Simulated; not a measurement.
# 1T-SnF₂ monolayer: electron bands

1T-SnF₂ monolayer, a = 3.888 Å in the plane. The bands below were taken from a PBE calculation by the program (a plane-wave cutoff of 420 eV and 18 × 18 × 1 k-points). Zero is the top of the valence band.

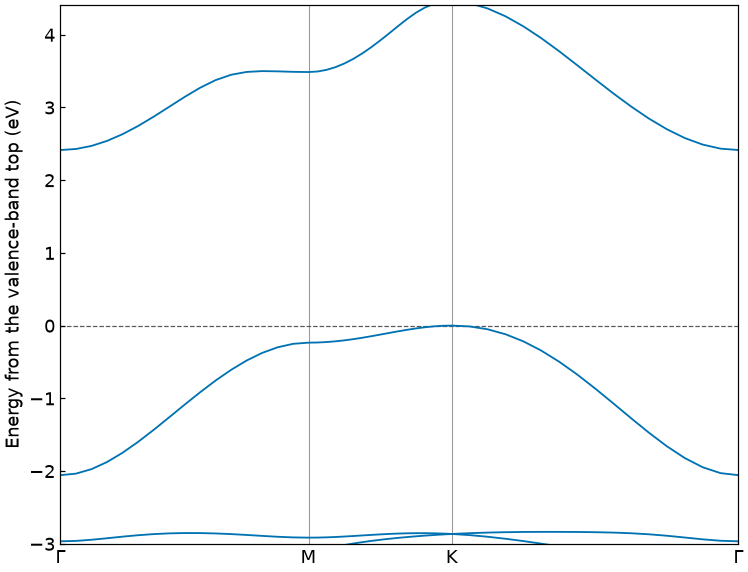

**Where on the path is the highest filled state?** At K.

**Where does the lowest empty state lie?** At Γ.

**Is the gap on this path direct, and how large is it?** Indirect, 2.41 eV; the smallest vertical gap is 3.72 eV.

PBE as a rule gives too small a gap, so the measured one is probably larger. Spin–orbit coupling is left out.

Run time: 4.6 s on 2 threads of AMD EPYC 9R45 (Zen 5), shared host (SCF, bands and DOS, PBE-D3(BJ), SnF2, 3 atoms, k-mesh 18×18×1, cutoff 420 eV).
